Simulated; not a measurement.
## Electronic structure of AlH$_{6}$NO$_{3}$···H$_{2}$O in real space

Input

```
crystal:
  periodic: [false, false, false]
  atoms:
    - {symbol: Al, position_ang: [-0.250252, -0.728595, 0.502865]}
    - {symbol: O, position_ang: [0.436187, 0.879294, 1.146006]}
    - {symbol: O, position_ang: [-1.924067, -0.890154, 0.828922]}
    - {symbol: O, position_ang: [0.940412, -1.790408, 1.143722]}
    - {symbol: H, position_ang: [0.276521, 0.990369, -1.326406]}
    - {symbol: N, position_ang: [-0.139634, -0.356208, -1.343627]}
    - {symbol: H, position_ang: [0.605094, 1.543414, 0.266283]}
    - {symbol: O, position_ang: [0.687051, 1.978912, -0.970741]}
    - {symbol: H, position_ang: [1.240664, 0.761966, 1.658326]}
    - {symbol: H, position_ang: [-2.276844, -0.973779, 1.711786]}
    - {symbol: H, position_ang: [0.803241, -2.729168, 1.239828]}
    - {symbol: H, position_ang: [-1.025880, -0.477868, -1.819987]}
    - {symbol: H, position_ang: [0.547620, -0.898931, -1.852898]}
    - {symbol: H, position_ang: [0.079888, 2.691255, -1.183978]}
basis:
  gaussian: {orbitals: def2-TZVPP}
hamiltonian: {xc: pbe0, dispersion: d4}
output: {orbitals: {seedname: orbitals}}
```

Launched as:

```sh
dft run in.yaml --threads 4 --pin off --events-out ev --progress --plain --max-ram 46080MiB --backend cuda --devices 0, --max-vram 37GiB
```

A transition-state structure; geometry: PBE0-D4/def2-TZVP.

Level of theory: RKS PBE0-D4/def2-TZVPP.

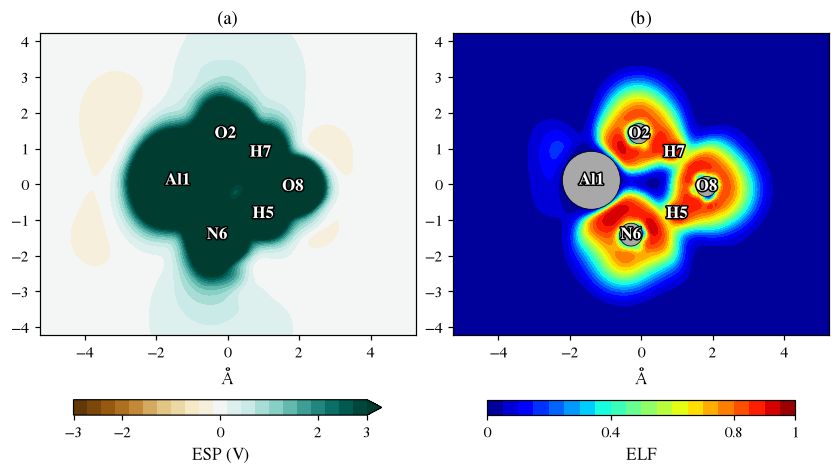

Figure 1. (a) molecular electrostatic potential; (b) electron localisation function on the plane of atoms Al1, O2 and H7. Grey discs cover the atomic cores in the ELF map.

Q: Read the bonding off the picture.

A:
- The plane passes through Al, O, H and N nuclei.
- O8···H7 (1.31 Å): the ELF peaks at about 0.90 between the atoms.
- Al–N (1.89 Å): the ELF peaks at about 0.95 between the atoms, as expected for a polar covalent bond.
- Al–O (1.86 Å): the ELF peaks at about 0.90 in the valence shell of O, 0.7 Å from its nucleus, and is about 0.55 at the midpoint.
- Outside the dense part of the complex the potential is most negative (−0.4 V) near O8.

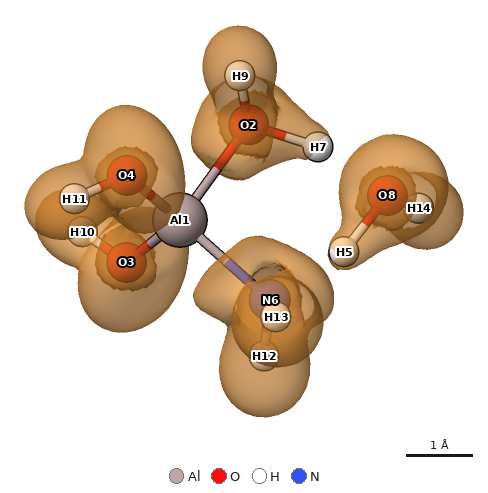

Figure 2. Isosurface of the electron localisation function at 0.75 (orange), seen at a tilt. Only the valence region is drawn (cores and ρ < 0.01 e/Å³ removed).

Q: Identify the bonds, lone pairs and shells in this picture.

A: The surface consists of one joined region spread over several atoms (H, N), in which their bonds and any lone pairs are merged and four joined regions spread over several atoms (H, O), in which their bonds and any lone pairs are merged. Along the contacts the grid gives the following. Al–O (1.71 Å): the ELF peaks at about 0.90 in the valence shell of O, 0.7 Å from its nucleus, and is about 0.50 at the midpoint.

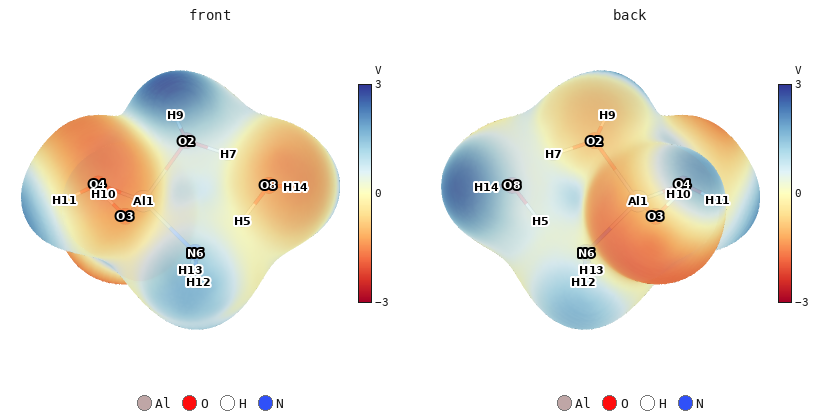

Figure 3. The molecular electrostatic potential painted on the density surface at 0.002 e/bohr³, seen from the front and from behind; the colour scale runs from red (negative) to blue (positive).

Q: Which sites attract a positive test charge, and which a negative one?

A: A positive charge is drawn to the negative regions and a negative charge to the positive ones. The most negative region (about −1.8 V, or −42 kcal/mol for a unit charge) lies over O3, the most positive (about +2.6 V, or +60 kcal/mol for a unit charge) over H9. O3 is a likely acceptor of a hydrogen bond.

Cost: the PBE0-D4/def2-TZVPP run behind this (14 atoms in its input) took 6 s of wall time on one NVIDIA H100 GPU, with 4 threads of AMD EPYC 7R13. The host and GPU were shared, so the time is rough. The program was a development build.
